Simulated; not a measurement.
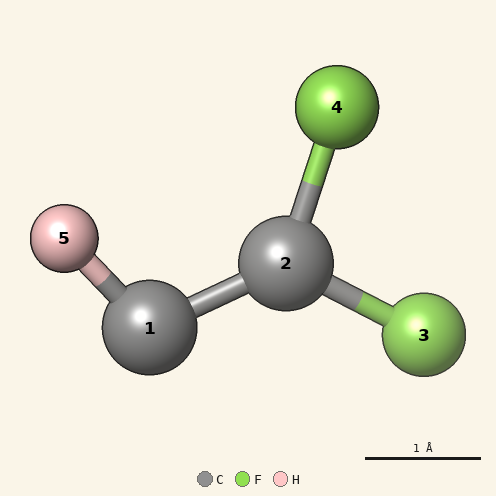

Orthographic view. Atoms fade into the background with distance from the viewer. State: charge −1, singlet. The geometry was computed by an optimisation with PBE-D4/def2-SVPD. No frequency run is at hand to confirm it as a minimum.

Write a Z-matrix (Å, degrees) in the order of the atom numbers, with these reference atoms: 2 to 1; 3 to 2, 1; 4 to 2, 1, 3; 5 to 1, 2, 3.

```
C  
C    1   1.316
F    2   1.394   1   127.4
F    2   1.444   1   131.8   3  -179.9
H    1   1.112   2   109.2   3   180.0
```

The calculation behind this (5 atoms in its input) took 4 s on 2 threads of Intel Xeon 6975P-C. The host was shared, and the program was a development build.
